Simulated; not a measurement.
# 1T-BiTeI bilayer from above and from the side

1T-BiTeI bilayer; a = 4.336 Å in the plane. The picture shows the structure after relaxing cell and atoms with PBE with D3(BJ) dispersion.

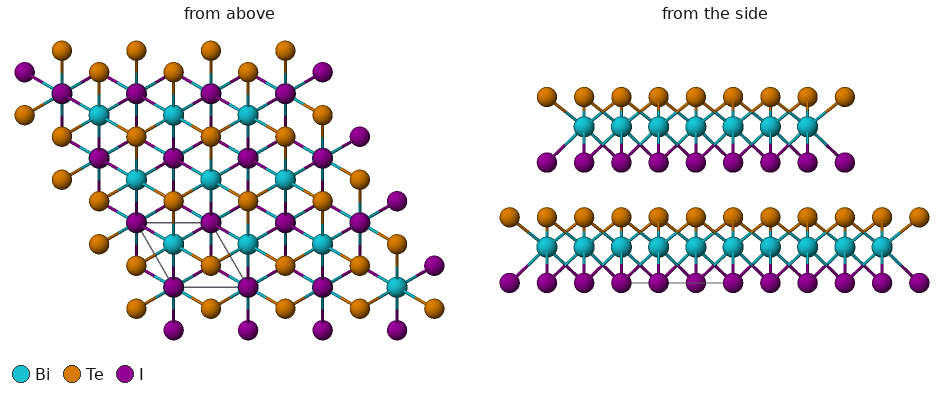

Two layers lie on one another. The gap between them, from the highest nuclei of one to the lowest of the next, measures 3.19 Å, and no bonds cross it. The closest atoms on its two sides are 4.05 Å apart. Around each Bi lie three Te and three I, at the corners of a distorted octahedron, 3.04–3.26 Å away. Seen from above, the upper and lower neighbours of Bi show at different places, turned by about 60°, which tells the octahedron from a prism.

Cost of the run (cell relaxation, PBE-D3(BJ), BiTeI, 6 atoms, k-mesh 12×12×1, cutoff 420 eV): 97 s of wall time on 8 threads of Arm Neoverse V1, shared host.
